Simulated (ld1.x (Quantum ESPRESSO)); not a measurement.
# Pseudopotential generation for nickel: TM, PBEsol

Task: generate the file, and judge it by its errors in other configurations, its logarithmic derivatives, its ghosts and its cutoff.

Program: ld1.x (Quantum ESPRESSO) 7.5. Reference atom: PBEsol, scalar-relativistic, spherical and spin-unpolarised. All values are calculated.

## Step 1: The design

Typed settings, in words:

- element: nickel (Ni, Z = 28)
- type: norm-conserving Troullier–Martins (Kleinman–Bylander form)
- frozen core: [Ne]
- valence charge: 18
- reference configuration: 3s2 3p6 3d9 4s1 4p0
- partial waves: 3s (bound): rc 1.10 bohr; 3d (bound): rc 1.55 bohr; 3p (bound): rc 0.85 bohr
- occupied shells without a wave: 4s
- local potential: the p channel
- core correction: Bessel-smoothed model core inside 0.40 bohr

The nodes and maxima of the atom's own shells, from an earlier all-electron run, set the scale for the radii.

All-electron outer shells of the reference configuration (PBEsol, scalar-relativistic, ld1.x):

| shell | level (eV) | outermost node (bohr) | outermost maximum (bohr) |
| --- | --- | --- | --- |
| 2s | -975.30 | 0.07 | 0.21 |
| 2p | -838.66 | – | 0.16 |
| 3s | -105.72 | 0.30 | 0.64 |
| 3p | -66.33 | 0.27 | 0.65 |
| 3d | -4.67 | – | 0.63 |
| 4s | -4.49 | 0.93 | 2.35 |
| 4p | -0.70 | 1.02 | 3.60 |

## Step 2: Generating the potential

Contents of Ni.in:

```
 &input
   title='Ni', zed=28., rel=1, dft='PBESOL', iswitch=3,
   config='[Ar] 3d9 4s1 4p0',
   nld=3, rlderiv=1.70, eminld=-10.0, emaxld=5.0, deld=0.04
 /
 &inputp
   pseudotype=2, tm=.true., lloc=1,
   nlcc=.true., new_core_ps=.true., rcore=0.40,
   file_pseudopw='Ni.UPF', file_wfcaegen='ae.wfc', file_wfcncgen='nc.wfc', file_beta='beta', file_chi='chi'
 /
3
3S  1  0   2.00   0.00  1.10  1.10  0.0
3D  3  2   9.00   0.00  1.55  1.55  0.0
3P  2  1   6.00   0.00  0.85  0.85  0.0
 &test
   configts(1)='3s2 3p6 3d9 4s1 4p0'
 /
```

Started as:

```
$ ld1.x < Ni.in > Ni.out
```

The output, Ni.out (without the banner and most projector matrices):

```text
     Program LD1 v.7.5
     --------------------------- All-electron run ----------------------------

     Ni
     scalar relativistic calculation

     atomic number is 28.00
     dft =PBESOL   lsd =0 sic =0 latt =0  beta=0.20 tr2=1.0E-14
     Exchange-correlation= PBESOL
                           (   1   4  10   8   0   0   0)
     mesh =1195 r(mesh) =  98.77016 a.u. xmin = -7.00 dx = 0.01250
     1 Ry =  13.60569312 eV, c = 137.03599908

     n l     nl                  e(Ry)          e(Ha)          e(eV)
     1 0     1S 1( 2.00)      -602.6422      -301.3211     -8199.3650
     2 0     2S 1( 2.00)       -71.6831       -35.8416      -975.2989
     2 1     2P 1( 6.00)       -61.6407       -30.8204      -838.6649
     3 0     3S 1( 2.00)        -7.7705        -3.8853      -105.7234
     3 1     3P 1( 6.00)        -4.8753        -2.4377       -66.3322
     3 2     3D 1( 9.00)        -0.3429        -0.1714        -4.6649
     4 0     4S 1( 1.00)        -0.3302        -0.1651        -4.4932
     4 1     4P 1( 0.00)        -0.0512        -0.0256        -0.6961

     final scf error:  5.7E-15 reached in  31 iterations

     Etot =   -3038.591457 Ry,   -1519.295729 Ha,  -41342.142892 eV

     Ekin =    3080.403773 Ry,    1540.201886 Ha,   41911.028425 eV
     Encl =   -7305.183289 Ry,   -3652.591645 Ha,  -99392.082040 eV
     Eh   =    1310.444714 Ry,     655.222357 Ha,   17829.508636 eV
     Exc  =    -124.256655 Ry,     -62.128327 Ha,   -1690.597913 eV

     normalization and overlap integrals

     s(1S/1S) =  1.000000  <r> =   0.0541  <r2> =    0.0039  r(max) =   0.0353
     s(2S/2S) =  1.000000  <r> =   0.2451  <r2> =    0.0709  r(max) =   0.2055
     s(2P/2P) =  1.000000  <r> =   0.2154  <r2> =    0.0570  r(max) =   0.1641
     s(3S/3S) =  1.000000  <r> =   0.7436  <r2> =    0.6397  r(max) =   0.6410
     s(3P/3P) =  1.000000  <r> =   0.7846  <r2> =    0.7290  r(max) =   0.6491
     s(3D/3D) =  1.000000  <r> =   1.1111  <r2> =    1.7707  r(max) =   0.6331
     s(4S/4S) =  1.000000  <r> =   2.9980  <r2> =   10.6070  r(max) =   2.3521
     s(4P/4P) =  1.000000  <r> =   5.1500  <r2> =   33.0828  r(max) =   3.5977

     ------------------------ End of All-electron run ------------------------

     --------------------- Generating NC pseudopotential ---------------------

      Generating local pot.: lloc=1, matching radius rcloc =   0.8500

      Computing core charge for nlcc:

       r > 0.40 : true rho core
      Core charge pseudized with two Bessel functions
      Integrated core pseudo-charge :   6.89

      Wfc   3S  rcut= 1.097  Using Troullier-Martins method

      Wfc   3D  rcut= 1.557  Using Troullier-Martins method

     ------------------- End of pseudopotential generation -------------------

     [... the all-electron block is printed once more ...]


     Computing logarithmic derivative in   1.71012
     Computing logarithmic derivative in   1.71012
     Computing the partial wave expansion
     R is outside the sphere for l=    0 j= 0.00
       no projector for channel:   1
     R is outside the sphere for l=    2 j= 0.00

     ---------------------- Testing the pseudopotential ----------------------

     Ni
     scalar relativistic calculation

     atomic number is 28.00   valence charge is 18.00
     dft =PBESOL   lsd =0 sic =0 latt =0  beta=0.20 tr2=1.0E-14
     mesh =1195 r(mesh) =  98.77016 xmin = -7.00 dx = 0.01250

     n l     nl             e AE (Ry)        e PS (Ry)    De AE-PS (Ry)
     1 0     3S   1( 2.00)       -7.77052       -7.77053        0.00001
     2 1     3P   1( 6.00)       -4.87533       -4.87546        0.00013
     3 2     3D   1( 9.00)       -0.34286       -0.34287        0.00000
     2 0     4S   1( 1.00)       -0.33024       -0.34654        0.01629  !
     3 1     4P   1( 0.00)       -0.05116       -0.05145        0.00029

     eps = 2.5E-15  iter = 12

     Etot =   -3038.591457 Ry,   -1519.295729 Ha,  -41342.142892 eV
     Etotps =  -361.350789 Ry,    -180.675394 Ha,   -4916.427943 eV

     Ekin =     170.650620 Ry,      85.325310 Ha,    2321.819965 eV
     Encl =    -745.110428 Ry,    -372.555214 Ha,  -10137.743827 eV
     Ehrt =     293.591518 Ry,     146.795759 Ha,    3994.516095 eV
     Ecxc =     -64.181422 Ry,     -32.090711 Ha,    -873.232735 eV
     (Ecc =     -28.903614 Ry,     -14.451807 Ha,    -393.253698 eV)
     Epseu=     -16.301076 Ry,      -8.150538 Ha,    -221.787440 eV

     ---------------------- End of pseudopotential test ----------------------
```

Run time: 2.6 s. Hardware: 1 thread of Intel Xeon Platinum 8488C, shared host. (Generation and the later configuration tests together.)

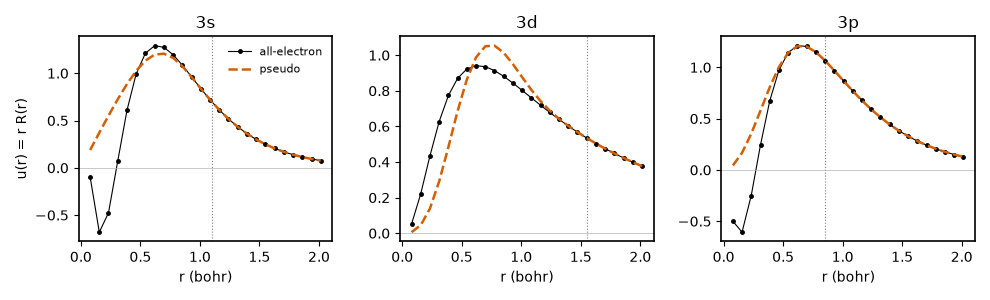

Bound waves of the atom and their pseudo partners (3s, 3d, 3p), with the matching radii dotted. The curves join 26 sampled radii, too few to resolve the innermost nodes.

(Part 1 of 2 ends here.)
